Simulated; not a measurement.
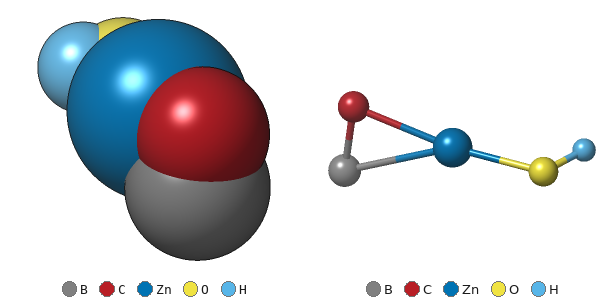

The same structure drawn twice, from different directions.

Give the formula.

CHBOZn, 5 atoms: 1 carbon, 1 hydrogen, 1 boron, 1 oxygen and 1 zinc.

How many atoms are distinct by symmetry?

5: 1 B, 1 C, 1 Zn, 1 O, 1 H.

The parts below concern this one geometry. Atoms keep their numbers from picture to picture. The computed structure is the end point of a PBE0-D4/def2-TZVP optimisation. No frequency run is at hand to confirm it as a minimum.

### Shape

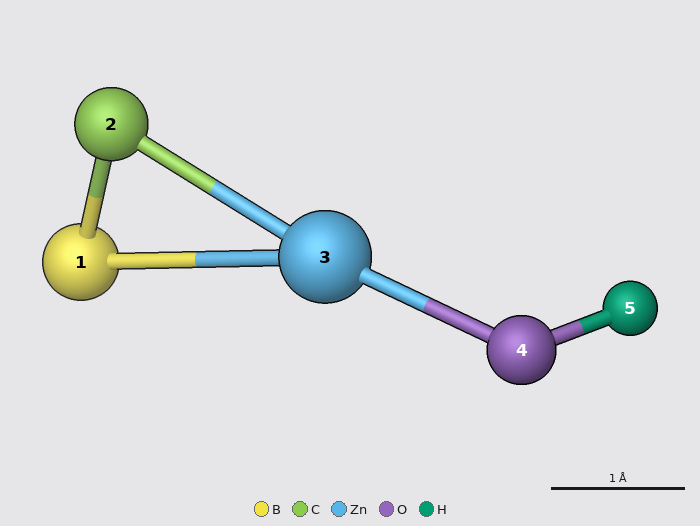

The atoms are numbered. No frequency run is at hand to confirm it as a minimum.

Give the bond lengths.

```
  bond  length (Å)
 B1–C2       1.381
B1–Zn3       2.254
C2–Zn3       1.946
Zn3–O4       1.779
 O4–H5       0.959
```

### Electronic properties

No frequency run is at hand to confirm it as a minimum. Properties computed with RKS PBE0-D4/def2-TZVPP.

Give the HOMO energy (Kohn–Sham orbital) at this level.

−7.63 eV.

Give the HOMO–LUMO gap at this level.

2.35 eV.

### Charges

The questions are on Mulliken charges. No frequency run is at hand to confirm it as a minimum. Method: RKS PBE0-D4/def2-TZVP.

List the Mulliken charges.

```tsv
atom	value (e)
B1	−0.04
C2	−0.06
Zn3	0.43
O4	−0.65
H5	0.31
```

### Dipole moment

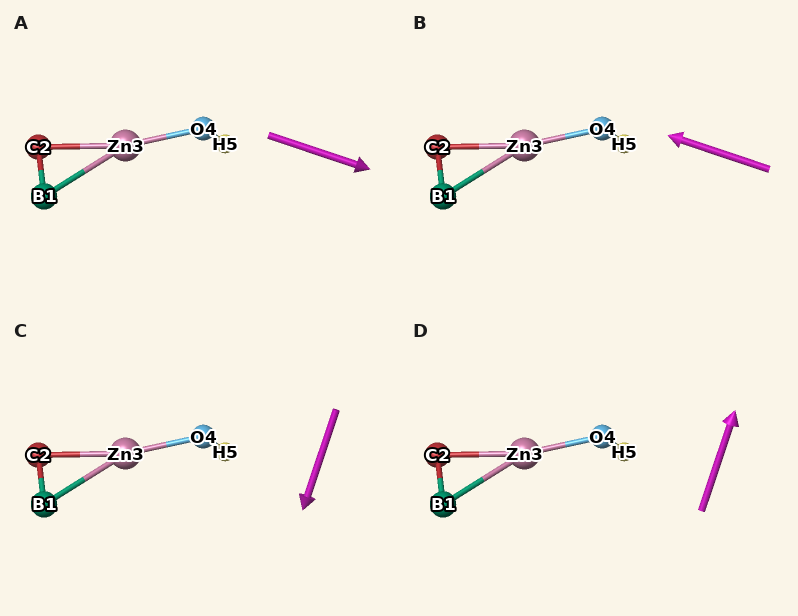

The same molecule four times, each with an arrow. No frequency run is at hand to confirm it as a minimum. Method: RKS PBE0-D4/def2-TZVP.

Which arrow points along the dipole moment, from the negative to the positive end?

C. The dipole moment is 2.02 D; it points from the side of O4 to the side of B1 (the outermost atoms at the two ends).

Mulliken values depend strongly on the basis set and can even reverse the polarity of a bond.

Wall-clock times with 5 atoms in the input: PBE0-D4/def2-TZVPP, 1.4 s; PBE0-D4/def2-TZVP, 7.5 s. They ran on 2 threads of AMD EPYC 9R45. Launch command: `dft run in.yaml --threads 2 --pin off --events-out ev --progress --plain --max-ram 4352MiB`. The times give a sense of scale, and aren't a controlled comparison. The hosts were shared, and the program was a development build.
